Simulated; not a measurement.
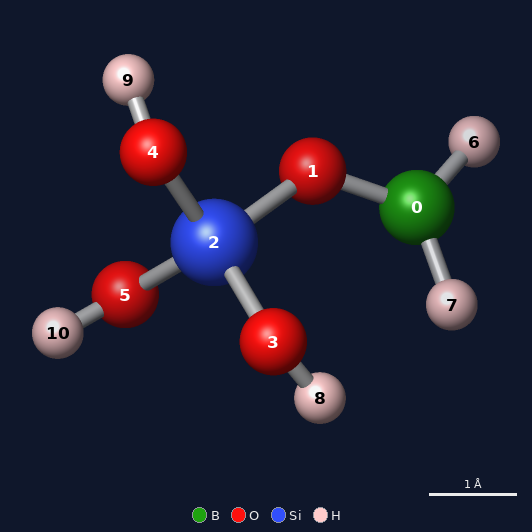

The structure as it stands in the input. Atoms are numbered from 0, in the order of the input.

The calculation was set up as follows.

```yaml
crystal:
  periodic: [false, false, false]
  atoms:
    - {symbol: B, position_ang: [0.787885, -1.599254, 1.028755]}
    - {symbol: O, position_ang: [0.920351, -0.671287, 0.050110]}
    - {symbol: Si, position_ang: [-0.126537, 0.589876, -0.368232]}
    - {symbol: O, position_ang: [-1.042829, 1.105900, 0.910677]}
    - {symbol: O, position_ang: [0.756434, 1.925109, -0.787370]}
    - {symbol: O, position_ang: [-1.005365, -0.073143, -1.616887]}
    - {symbol: H, position_ang: [1.666183, -2.436031, 1.149885]}
    - {symbol: H, position_ang: [-0.198362, -1.600983, 1.762976]}
    - {symbol: H, position_ang: [-1.563333, 0.405068, 1.341702]}
    - {symbol: H, position_ang: [1.486890, 1.745515, -1.404716]}
    - {symbol: H, position_ang: [-1.615918, 0.552129, -2.046301]}
basis:
  gaussian: {orbitals: def2-TZVP}
hamiltonian: {xc: pbe0, dispersion: d4}
relax: {f_tol: 0.005, max_steps: 150}
```

Command:

```sh
dft run in.yaml --threads 4 --pin off --events-out ev --progress --plain --max-ram 10444MiB
```

What the program printed (its end):

```
mean field -16821.12489685 eV, -618.1649381912 hartree, gradient 7.9e-5 eV, S^2 0.000000; 1 other end points of the search recorded, 0 dependent functions left out
the calculation of the forces begins
reference -16821.12493000 eV, -618.1649394095 hartree; 28, 28 occupied and 194, 194 virtual orbitals, 1261 factors
Total energy: -16821.32715910 eV, -618.1723711920 hartree
Atom 0 at     0.808611    -1.615688     0.995780 Å, force    -0.001664    -0.001841    -0.000855 eV/Å
Atom 1 at     0.909160    -0.620763     0.095116 Å, force     0.001669     0.000352     0.000334 eV/Å
Atom 2 at    -0.119959     0.586526    -0.336128 Å, force     0.000462    -0.000021    -0.001865 eV/Å
Atom 3 at    -1.009337     1.147153     0.901855 Å, force    -0.001485     0.000738     0.002189 eV/Å
Atom 4 at     0.739889     1.872971    -0.820318 Å, force     0.000330    -0.002165    -0.000421 eV/Å
Atom 5 at    -1.027094    -0.088640    -1.512262 Å, force    -0.000189     0.001680     0.000404 eV/Å
Atom 6 at     1.716907    -2.391695     1.090559 Å, force     0.000133     0.000703     0.000620 eV/Å
Atom 7 at    -0.175109    -1.714033     1.684923 Å, force     0.000521     0.000567     0.000135 eV/Å
Atom 8 at    -1.689062     0.570871     1.252872 Å, force     0.001533     0.000135    -0.001008 eV/Å
Atom 9 at     1.528892     1.704996    -1.336403 Å, force    -0.001165     0.000820     0.000929 eV/Å
Atom 10 at    -1.617500     0.491201    -1.995395 Å, force    -0.000146    -0.000968    -0.000463 eV/Å
Dipole moment:    -0.215631     0.003215    -0.228528 e Å
```

A run of the PBE0-D4/def2-TZVP relaxation behind this (11 atoms in its input) took 77 s on 4 threads of Arm Neoverse V1. The host was shared with other jobs. The program was a development build.
